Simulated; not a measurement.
CH$_{5}$BFN

Input file:

```
crystal:
  periodic: [false, false, false]
  atoms:
    - { symbol: B, position_ang: [0.0, 0.0, 0.0] }
    - { symbol: "N", position_ang: [0.0, 0.0, 1.55] }
    - { symbol: H, position_ang: [-0.877, -0.2713, 2.08] }
    - { symbol: H, position_ang: [0.877, 0.2713, 2.08] }
    - { symbol: F, position_ang: [1.1431, 0.0, -0.66] }
    - { symbol: C, position_ang: [-1.3856, 0.0, -0.8] }
    - { symbol: H, position_ang: [-1.9458, -0.9305, -0.5708] }
    - { symbol: H, position_ang: [-1.9898, 0.8797, -0.4946] }
    - { symbol: H, position_ang: [-1.1839, 0.0508, -1.8903] }
basis:
  gaussian: { orbitals: def2-SVPD }
hamiltonian:
  xc: { name: BHLYP }
  dispersion: d4
relax:
  f_tol: 0.02
  max_steps: 40
output:
  orbitals: {}
```

Command:

```sh
dft run input.yaml --threads 2 --pin off --max-ram 3072MiB --backend cpu --events-out ev --progress --plain --runs-dir out
```

The fields are those of the run's last geometry, not of the input's.

These are results of an electronic-structure code, RKS BHLYP-D4/def2-SVPD, not measurements.

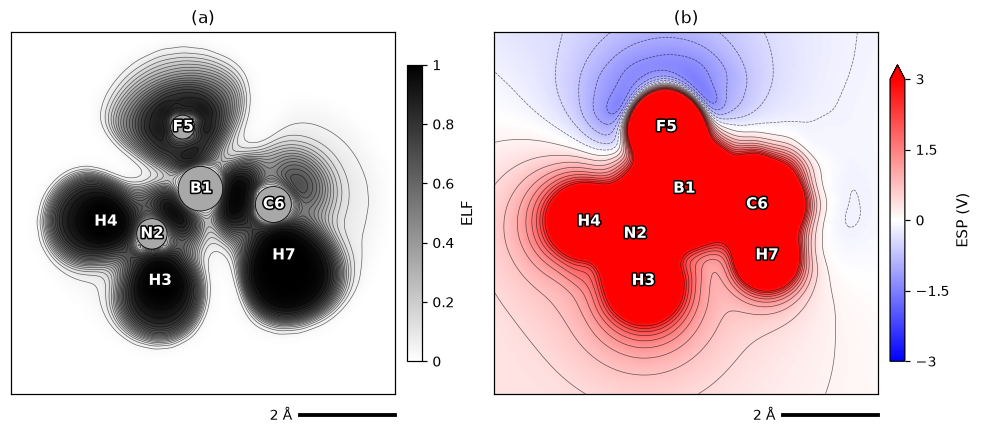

Figure 1. (a) electron localisation function; (b) molecular electrostatic potential on the plane of atoms B1, N2 and H4. Grey discs cover the atomic cores in the ELF map.

### What does the map show?

- Atoms in the plane: B, N, H, F and C.
- B–F (1.35 Å): the ELF peaks at about 0.85 between the atoms; a polar covalent bond.
- B–N (1.39 Å): the ELF peaks at about 0.95 between the atoms: a polar covalent bond.
- C–B (1.56 Å): the ELF peaks at about 1 between the atoms; a shared electron pair.
- N–H (1.00 Å): the ELF climbs to about 1 towards the hydrogen, as it does in any bond to H; an ordinary covalent bond to hydrogen.
- C–H (1.09 Å): the ELF climbs to about 1 towards the hydrogen: a covalent bond by its length.
- The ELF also peaks beside F5, away from the bonds: lone-pair regions.
- In this plane, outside the dense part of the molecule, the potential is most negative (−1.5 V) near F5.

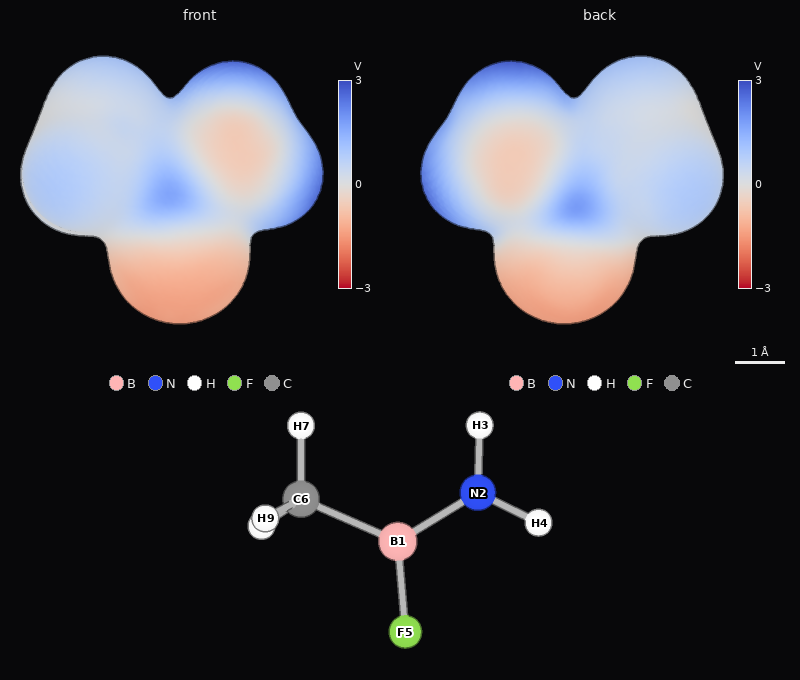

Figure 2. The molecular electrostatic potential painted on the density surface at 0.004 e/bohr³, seen from the front and from behind; the colour scale runs from red (negative) to blue (positive). The bare structure is drawn below in the same view.

### Describe the electrostatic potential map.

The most negative region (about −1.4 V, or −32 kcal/mol for a unit charge) lies over F5, the most positive (about +2.6 V, or +60 kcal/mol for a unit charge) over H3.

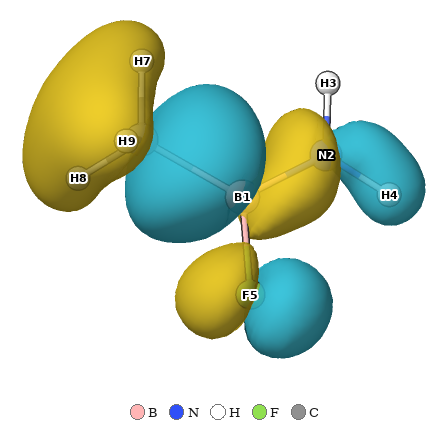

Figure 3. The HOMO−1 at ±0.1 Å⁻³ᐟ² (yellow and cyan are the two phases), seen at a tilt.

### Where does this orbital lie, and at what energy?

It lies mainly on C6 (about 40 %), B1 (about 20 %), F5 (about 15 %) and N2 (about 5 %). Its energy is −10.98 eV.

Timing: the BHLYP-D4/def2-SVPD relaxation behind this (9 atoms in its input) took 49 s of wall time on 2 threads of Arm Neoverse V2, with a peak memory of 0.26 GiB. The host was shared with other jobs. The program was a development build.
